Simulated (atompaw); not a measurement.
Fr (Z = 87), PAW, made with atompaw 4.2.0.5 (LDA (PW92), scalar-relativistic). Core [Xe] 4f14 5d10 6s2, reference 6p6 6d0 7s1 7p0. Waves: 7s (bound): rc 3.00 bohr; 7s channel at 1.3 Ry: rc 3.00 bohr; 6p (bound): rc 2.80 bohr; 7p (bound, empty): rc 3.00 bohr; 6d (bound, empty): rc 3.00 bohr; 6d channel at 2.4 Ry: rc 3.00 bohr. Local part: vpsmatchnc scheme with l = 3 at 0 Ry, radius 2.15 bohr. Core correction: smooth core density matched at 2.50 bohr. Augmentation charge: besselshape compensation charge, radius 2.55 bohr; PAW radius 3.00 bohr; waves and projectors: custom polynom vanderbiltortho.

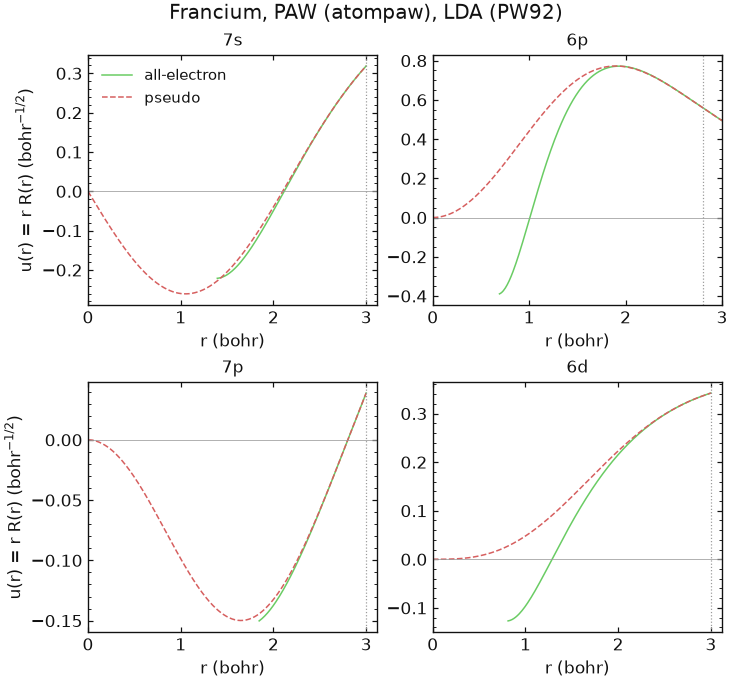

All-electron valence functions (solid) with their pseudo partners (dashed). Dotted lines mark the matching radii. The all-electron curves start outside the innermost oscillations, which aren't drawn.

Pseudo-waves: 7s has a node at about 2.1 bohr; 6p has no node; 7p has a node at about 2.8 bohr; 6d has no node. A node in 7p is allowed, since a lower shell of the same l is also in the valence. The node in 7s is a flaw: the lowest valence state of a channel should be nodeless.

* Cutoffs needed: 8 Ry and 10 Ry (the cutoffs, on a coarse ladder, from which the occupation-weighted sum of valence levels, in a spherical-Bessel basis at the reference potential, stays within 10 and 1 mRy of its value at 400 Ry)
* Ghost test: ghost states below the valence levels: s at -459.4 eV, p at -51.1 eV, s at -29.2 eV (spherical-Bessel basis up to 400 Ry, 20 bohr box)
* Lowest eigenvalue of the overlap operator: 0.11 (s channel)
* Overlap eigenvalues printed by atompaw (projector basis): 0.127, 0.232, 1.12, 147, 314, 1.35e+03
* Share of each valence orbital outside the PAW sphere: 7s 93 %, 6p 16 %, 7p 98 %, 6d 89 %

Run time: the atompaw run behind this took 54 s (wall time) on one thread (processor not recorded).
